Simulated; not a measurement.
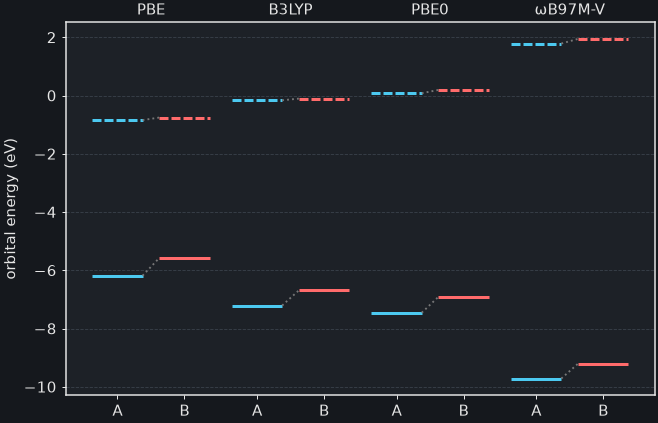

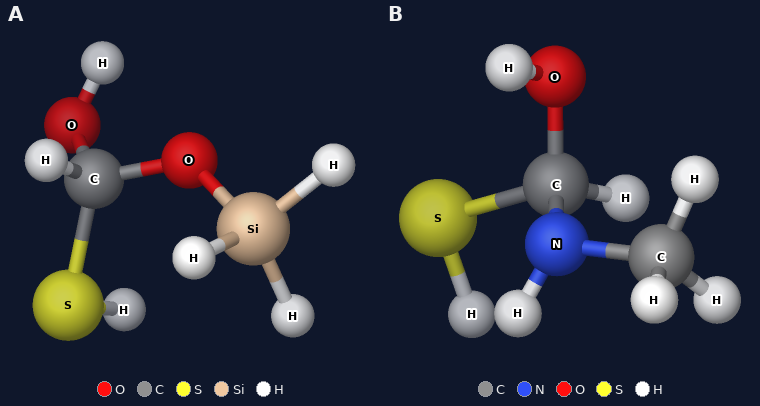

One change: A, CH₆O₂SSi (SMILES O[C@@H](S)O[SiH3]), becomes B, C₂H₇NOS (SMILES CN[C@H](O)S). SiH₃O (bound through O) on C is replaced by CH₄N (bound through N). HOMO (solid) and LUMO (dashed) computed in def2-TZVPP at PBE0-D4/def2-TZVP geometries, both minima by their frequencies, gas phase. Empty levels above zero depend strongly on the basis.

### What does the change do to HOMO and LUMO?

PBE: the HOMO rises by 0.61 eV, the LUMO rises by 0.09 eV, and the separation goes from 5.34 to 4.82 eV. B3LYP: the HOMO rises by 0.52 eV, the LUMO rises by 0.06 eV, and the separation goes from 7.05 to 6.58 eV. PBE0: the HOMO rises by 0.55 eV, the LUMO rises by 0.11 eV, and the separation goes from 7.54 to 7.10 eV. ωB97M-V: the HOMO rises by 0.51 eV, the LUMO rises by 0.16 eV, and the separation goes from 11.50 to 11.15 eV.

### Do the functionals agree on the effect?

They agree on the direction for both levels; the HOMO shift lies between 0.51 and 0.61 eV and the LUMO shift between 0.06 and 0.16 eV, while the separations themselves differ by up to 6.3 eV between functionals.

Caveats: one conformer of each flexible molecule.
